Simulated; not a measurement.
# Calculations on Rb

## 1. Relaxation

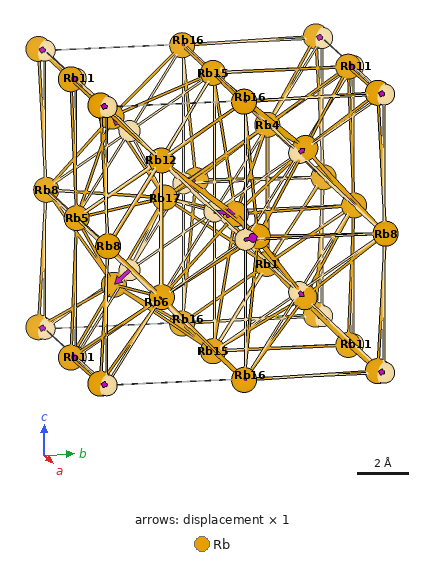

A relaxation of a defect cell of composition Rb. The starting structure is drawn faded, the final one solid; purple arrows show the displacements, at their true length.

A ball-and-stick model of the cell of the calculation (origin shifted), seen slightly off an axis.

It is an interstitial Rb in bcc Rb. The run was meant to prepare an end point of a later path (interstitial hop) calculation, from a guessed geometry; whether the relaxed structure still is that end point isn't judged here.

The calculation used an electronic-structure code, DFT PBEsol, scalar-relativistic, plane waves, PAW. Settings: plane-wave cutoff 420 eV; k-point mesh 2 × 2 × 2; occupations gaussian; smearing width 0.05 eV; no spin polarisation; atoms relaxed in a fixed cell; force threshold 0.03 eV/Å; at most 60 steps.

### What did the optimiser do to the structure, and how much energy did it gain?

Over 8 geometry steps the energy falls by 1.518 eV per cell of the calculation. Largest force component: 1.1 eV/Å at the start, 0.014 eV/Å at the end. The largest moves, 0.95 Å, are those of Rb atoms. The cell doesn't change. Among the contacts that change: Rb–Rb 4.841 → 6.431 Å, Rb–Rb 4.841 → 6.327 Å, Rb–Rb 4.841 → 6.229 Å, Rb–Rb 5.590 → 4.420 Å. New near contacts form: Rb–Rb (5.59 → 4.42 Å).

## 2. Relaxation

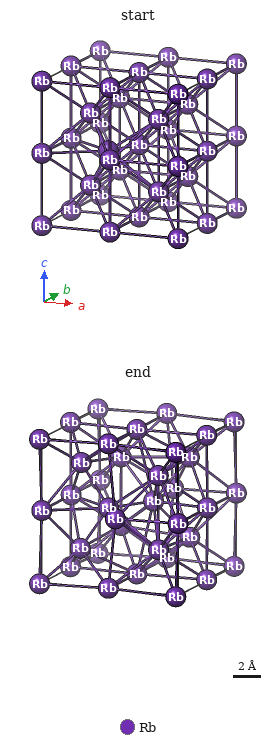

The structure of a defect cell of composition Rb before (top) and after (bottom) a relaxation, at one scale.

Style: ball-and-stick. Shown: the cell of the calculation (origin shifted), slightly off an axis.

It is an interstitial Rb in bcc Rb. The run was meant to prepare an end point of a later path (interstitial hop) calculation, from a guessed geometry; whether the relaxed structure still is that end point isn't judged here.

These are results of an electronic-structure code, DFT PBEsol, scalar-relativistic, plane waves, PAW, not measurements. Set-up: plane-wave cutoff 420 eV; k-point mesh 2 × 2 × 2; occupations gaussian; smearing width 0.05 eV; no spin polarisation; atoms relaxed in a fixed cell; force threshold 0.03 eV/Å; at most 60 steps.

**What changed between the two?**

The atom that moves furthest is a Rb atom (1.11 Å along [3 2 0]). The cell stays as it was. Among the contacts that change: Rb–Rb 4.841 → 6.604 Å, Rb–Rb 4.841 → 6.526 Å, Rb–Rb 4.841 → 6.313 Å, Rb–Rb 4.841 → 6.237 Å. After 10 geometry steps the energy has fallen by 1.524 eV per cell of the calculation. Largest force component: 1.1 eV/Å at the start, 0.02 eV/Å at the end. The run took 54 s on 4 threads of Intel(R) Xeon(R) 6975P-C (Granite Rapids), with other jobs on the host, peak memory 3 GiB.

## 3. Path

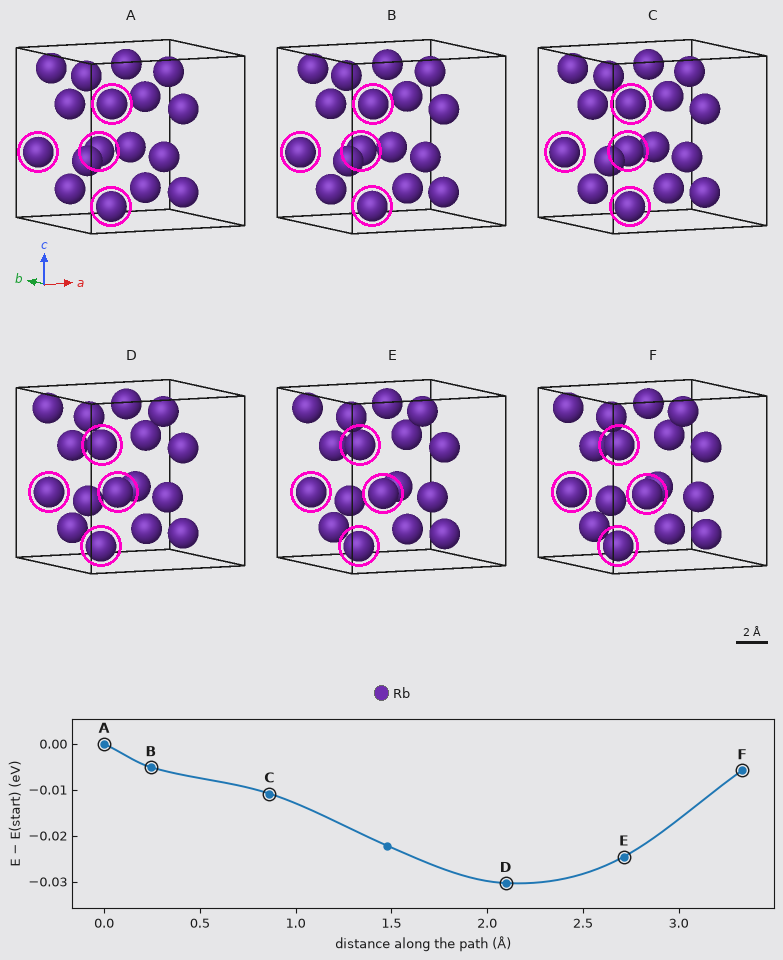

NEB run on Rb with an interstitial Rb (17 atoms in the cell). Images are numbered from 0 (start) to 6 (end). Frames A to F are images 0, 1, 2, 4, 5, 6. A spheres-only model of the simulation cell (origin moved), seen from a free direction. The atoms that move most are ringed.

Theory: DFT PBEsol, scalar-relativistic, plane waves, PAW. Settings: plane-wave cutoff 420 eV; k-point mesh 2 × 2 × 2; Gaussian smearing 0.05 eV; 5 movable images; climbing image; force threshold 0.05 eV/Å; iteration limit 67; starting path by image-dependent pair potential.

> What happens along the path, and what is the barrier?

A Rb atom travels furthest, 1.80 Å from end to end, along [1 −1 0], on a path that bends up to 0.40 Å away from the straight line. It doesn't move alone: Rb (1.01 Å), Rb (1.01 Å) move with it. Relative to the start the highest point is image 0 at 0.000 eV and the end lies at −0.006 eV, but the profile dips to −0.030 eV at image 4 on the way, so there is an intermediate minimum on the way. The band converged in 5 iterations. The largest component of the band force went from 0.12 to 0.022 eV/Å.
